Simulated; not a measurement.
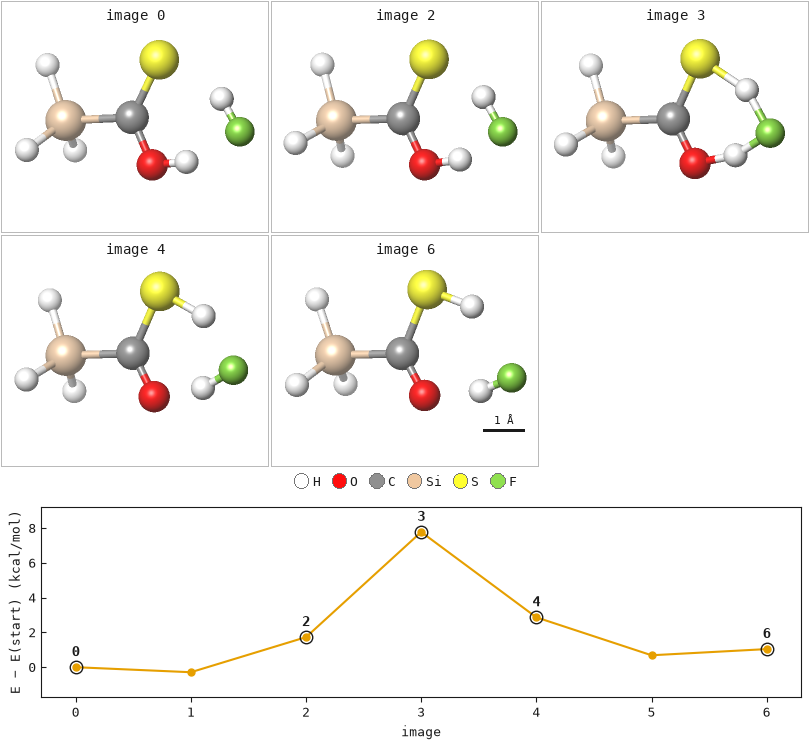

A search for the minimum-energy path of CH5FOSSi by the nudged elastic band. Images are numbered from 0 (start) to 6 (end). A ball-and-stick model, seen at a tilt.

Method: RKS PBE0-D4/def2-SVP. Set-up: 5 movable images; climbing image.

What happens along the path, and what is the barrier?

Breaking: H–O (0.99 → 1.62 Å), F–H (0.96 → 2.10 Å). Forming: F–H (1.72 → 0.95 Å), H–S (2.03 → 1.35 Å). Relative to the start the highest point is image 3 at +7.8 kcal/mol and the end lies at +1.0 kcal/mol, but the profile dips to −0.3 kcal/mol at image 1 on the way, so an end point isn't at the bottom of its valley along this path. The band converged in 11 iterations. The largest component of the band force went from 3 to 0.048 eV/Å. The climbing image converged on the top of the path. The largest force component is 0.33 eV/Å at the start and 0.28 eV/Å at the end; unless such forces sit on atoms held in place, that end is no minimum, and the barrier measured from it can be far off.

The run took 5 min on 4 threads of Intel Xeon @ 2.50GHz (shared host).
